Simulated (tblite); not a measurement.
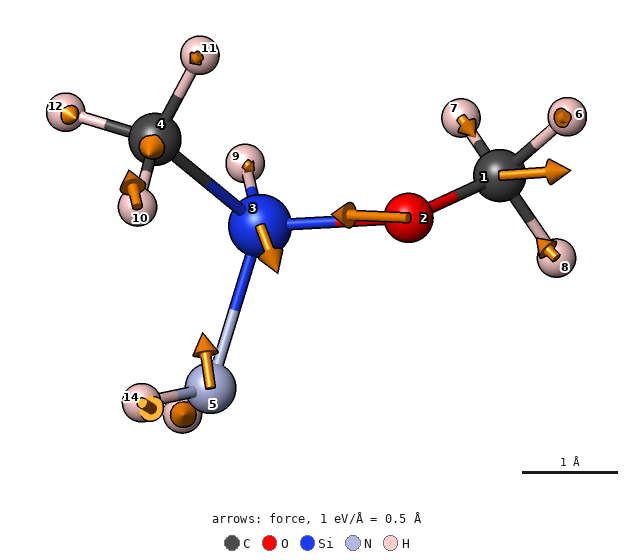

Starting geometry of C$_{2}$H$_{9}$NOSi with the computed forces as orange arrows. The picture is a ball-and-stick view, seen at a tilt.

Theory: GFN2-xTB geometry optimisation, gas phase in tblite 0.8.0. 

Q: What follows when this structure is relaxed?

A: It isn't relaxed: the largest force vector, on the O atom, is 1.99 eV/Å. The final displacements have little in common with the starting forces (cosine between the two patterns 0.24). The largest move after the best rigid fit is that of an H atom, 1.08 Å. Largest moves by element: H 1.08 Å, O 0.67 Å, Si 0.34 Å, N 0.32 Å, C 0.23 Å. Among the contacts that change: N–Si 1.787 → 1.730 Å, O–Si 1.679 → 1.625 Å, C–H 1.119 → 1.084 Å, H–N 1.035 → 1.008 Å. Bond angles that change, for instance: C–O–Si 115.2° → 128.0°, Si–N–H 108.6° → 118.9°, Si–N–H 111.8° → 119.1°. Among other motions, groups turn about N–Si by about 60°, O–Si by about 55°, C–O by about 35°. Over 116 geometry steps the energy falls by 12.0 kcal/mol. The run took 0.91 s on 1 thread of Arm Neoverse N1 (shared host).
